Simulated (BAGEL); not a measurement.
# UHF/6-31G(d) (density fitting with qzvpp-jkfit, spherical functions) run of BGeNH5 (SMILES B[N][GeH3])

Aim: the vertical doublet–quartet gap of BGeNH5 at UHF/6-31G* (density fitting with qzvpp-jkfit, spherical functions), from 2 runs. 

Program for the calculation: BAGEL 1.2.2.

1 further run of the same task is left out (set aside as unsound or not needed).

### 1 Starting point

The species is BGeNH5 (8 atoms), meant as a doublet with charge 0. SMILES: `B[N][GeH3]`. The shape is that of a PBE0-D4/def2-TZVP optimisation.

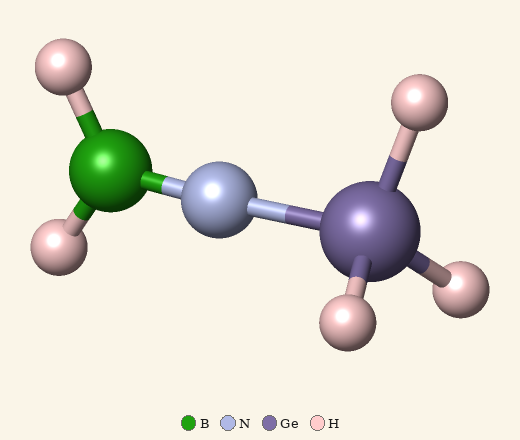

The structure, seen from a chosen angle (boron green, nitrogen light blue, germanium purple, hydrogen pink).

### 2 A single-point energy at UHF/6-31G(d) (density fitting with qzvpp-jkfit, spherical functions)

File job.json:

```json
{ "bagel" : [

{
  "title" : "molecule",
  "basis" : "6-31gs.json",
  "df_basis" : "qzvpp-jkfit",
  "angstrom" : true,
  "geometry" : [
    { "atom" : "B", "xyz" : [      -0.810700,       1.044200,      -1.169800 ] },
    { "atom" : "N", "xyz" : [      -0.148400,       0.268000,      -0.304200 ] },
    { "atom" : "Ge", "xyz" : [       0.669800,      -0.823400,       0.900500 ] },
    { "atom" : "H", "xyz" : [      -1.752600,       0.600200,      -1.782900 ] },
    { "atom" : "H", "xyz" : [      -0.471400,       2.189900,      -1.345900 ] },
    { "atom" : "H", "xyz" : [       0.832900,      -0.046400,       2.213800 ] },
    { "atom" : "H", "xyz" : [       2.031700,      -1.257900,       0.343400 ] },
    { "atom" : "H", "xyz" : [      -0.259000,      -2.031700,       1.089300 ] }
  ]
},

{ "title" : "uhf", "nopen" : 1 },

{ "title" : "print", "file" : "orbitals.molden", "orbitals" : true }

]}
```

The basis set 6-31G* is read from a file made from the Basis Set Exchange's data (not shown).

The run is started by

```sh
$ BAGEL_NUM_THREADS=1 BAGEL job.json > job.out
```

Log:

```text
* using 1 threads per process

  ===============================================================
  ===============================================================

  *** Geometry ***

  { "atom" : "B", "xyz" : [     -1.532001,      1.973252,     -2.210602 ] },
  { "atom" : "N", "xyz" : [     -0.280435,      0.506447,     -0.574855 ] },
  { "atom" : "Ge", "xyz" : [      1.265739,     -1.556000,      1.701698 ] },
  { "atom" : "H", "xyz" : [     -3.311934,      1.134214,     -3.369193 ] },
  { "atom" : "H", "xyz" : [     -0.890817,      4.138311,     -2.543382 ] },
  { "atom" : "H", "xyz" : [      1.573953,     -0.087683,      4.183476 ] },
  { "atom" : "H", "xyz" : [      3.839357,     -2.377086,      0.648932 ] },
  { "atom" : "H", "xyz" : [     -0.489439,     -3.839357,      2.058479 ] },

  Number of auxiliary basis functions:      508

  Since a DF basis is specified, we compute 2- and 3-index integrals:
    o Being stored without compression. Storage requirement is 0.020 GB

  Number of basis functions:       70
  Number of electrons      :       49

    * METHOD: MOLECULE                             0.39

  *** Open-shell HF ***

  === Nuclear Repulsion ===
   162.9940641148

      * DIIS with orbital gradients will be used.

  === UHF iteration (6-31gs.json) ===
      0      -2156.82304229          0.04766064           0.16
      1      -2156.94744396          0.03829886           0.17
      2      -2157.01738215          0.02718865           0.15
      3      -2157.08502065          0.00322067           0.15
      4      -2157.09014310          0.00128545           0.15
      5      -2157.09112185          0.00041574           0.15
      6      -2157.09129422          0.00009043           0.15
      7      -2157.09132004          0.00004269           0.16
      8      -2157.09132820          0.00001918           0.19
      9      -2157.09133385          0.00001119           0.15
     10      -2157.09133673          0.00000665           0.14
     11      -2157.09133794          0.00000259           0.14
     12      -2157.09133807          0.00000122           0.15
     13      -2157.09133809          0.00000090           0.14
     14      -2157.09133810          0.00000056           0.14
     15      -2157.09133811          0.00000023           0.14
     16      -2157.09133811          0.00000013           0.14
     17      -2157.09133811          0.00000009           0.14
     18      -2157.09133811          0.00000006           0.14
     19      -2157.09133811          0.00000003           0.18
     20      -2157.09133811          0.00000002           0.18
     21      -2157.09133811          0.00000002           0.16
     22      -2157.09133811          0.00000001           0.14
     23      -2157.09133811          0.00000001           0.15
    * SCF iteration converged.

    * S^2 (UHF) is 0.7712

    * Permanent dipole moment:
           (   -0.351475,     0.454512,    -0.513545) a.u.

    * METHOD: UHF                                  4.11

    * METHOD: PRINT                                0.01

  ===============================================================
```

Wall time 4.8 s (1 thread of Intel Xeon Platinum 8259CL at 2.50GHz (Skylake/Cascade Lake), shared host); peak memory 0.11 GiB.

### 3 The quartet at the same level

File hf.json:

```json
{ "bagel" : [

{
  "title" : "molecule",
  "basis" : "6-31gs.json",
  "df_basis" : "qzvpp-jkfit",
  "angstrom" : "true",
  "geometry" : [
    { "atom" : "B", "xyz" : [   -0.810700,    1.044200,   -1.169800 ] },
    { "atom" : "N", "xyz" : [   -0.148400,    0.268000,   -0.304200 ] },
    { "atom" : "Ge", "xyz" : [    0.669800,   -0.823400,    0.900500 ] },
    { "atom" : "H", "xyz" : [   -1.752600,    0.600200,   -1.782900 ] },
    { "atom" : "H", "xyz" : [   -0.471400,    2.189900,   -1.345900 ] },
    { "atom" : "H", "xyz" : [    0.832900,   -0.046400,    2.213800 ] },
    { "atom" : "H", "xyz" : [    2.031700,   -1.257900,    0.343400 ] },
    { "atom" : "H", "xyz" : [   -0.259000,   -2.031700,    1.089300 ] }
  ]
},
{ "title" : "uhf", "nopen" : 3 },
{ "title" : "print", "file" : "orbitals.molden", "orbitals" : "true" }

]}
```

The basis set 6-31G* is read from a file made from the Basis Set Exchange's data (not shown).

The run is started by

```sh
$ BAGEL_NUM_THREADS=1 BAGEL hf.json > hf.out
```

Log:

```text
* using 1 threads per process

  ===============================================================
  ===============================================================

  *** Geometry ***

  { "atom" : "B", "xyz" : [     -1.532001,      1.973252,     -2.210602 ] },
  { "atom" : "N", "xyz" : [     -0.280435,      0.506447,     -0.574855 ] },
  { "atom" : "Ge", "xyz" : [      1.265739,     -1.556000,      1.701698 ] },
  { "atom" : "H", "xyz" : [     -3.311934,      1.134214,     -3.369193 ] },
  { "atom" : "H", "xyz" : [     -0.890817,      4.138311,     -2.543382 ] },
  { "atom" : "H", "xyz" : [      1.573953,     -0.087683,      4.183476 ] },
  { "atom" : "H", "xyz" : [      3.839357,     -2.377086,      0.648932 ] },
  { "atom" : "H", "xyz" : [     -0.489439,     -3.839357,      2.058479 ] },

  Number of auxiliary basis functions:      508

  Since a DF basis is specified, we compute 2- and 3-index integrals:
    o Being stored without compression. Storage requirement is 0.020 GB

  Number of basis functions:       70
  Number of electrons      :       49

    * METHOD: MOLECULE                             0.60

  *** Open-shell HF ***

  === Nuclear Repulsion ===
   162.9940641148

      * DIIS with orbital gradients will be used.

  === UHF iteration (6-31gs.json) ===
      0      -2156.40301459          0.05422704           0.15
      1      -2156.48788285          0.05582853           0.21
      2      -2156.57413599          0.05203288           0.17
      3      -2156.86394213          0.00648571           0.14
      4      -2156.88653469          0.00288249           0.14
      5      -2156.89192306          0.00124557           0.14
      6      -2156.89319329          0.00066031           0.14
      7      -2156.89371262          0.00041323           0.14
      8      -2156.89387792          0.00024002           0.15
      9      -2156.89395187          0.00004777           0.14
     10      -2156.89395686          0.00001962           0.17
     11      -2156.89395810          0.00000728           0.14
     12      -2156.89395856          0.00000287           0.16
     13      -2156.89395865          0.00000151           0.14
     14      -2156.89395868          0.00000061           0.14
     15      -2156.89395869          0.00000032           0.14
     16      -2156.89395869          0.00000015           0.14
     17      -2156.89395869          0.00000006           0.22
     18      -2156.89395869          0.00000003           0.14
     19      -2156.89395869          0.00000002           0.14
     20      -2156.89395869          0.00000001           0.14
    * SCF iteration converged.

    * S^2 (UHF) is 3.7798

    * Permanent dipole moment:
           (   -1.165914,     1.406424,    -1.561326) a.u.

    * METHOD: UHF                                  3.54

    * METHOD: PRINT                                0.01

  ===============================================================
```

Run time: 4.5 s. Hardware: 1 thread of Intel Xeon Platinum 8259CL at 2.50GHz (Skylake/Cascade Lake), shared host; peak memory 0.11 GiB.

### 4 Results

At UHF/6-31G* (density fitting with qzvpp-jkfit, spherical functions):

```
                                        quantity           value
                           doublet: total energy  -2157.09134 Eh
                          doublet: dipole moment          1.96 D
                                   doublet: ⟨S²⟩           0.771
                           quartet: total energy  -2156.89396 Eh
                          quartet: dipole moment          6.11 D
                                   quartet: ⟨S²⟩           3.780
vertical energy of the quartet above the doublet        5.371 eV
```

What this shows: At this shape the quartet lies 5.37 eV (518 kJ/mol) above the doublet.
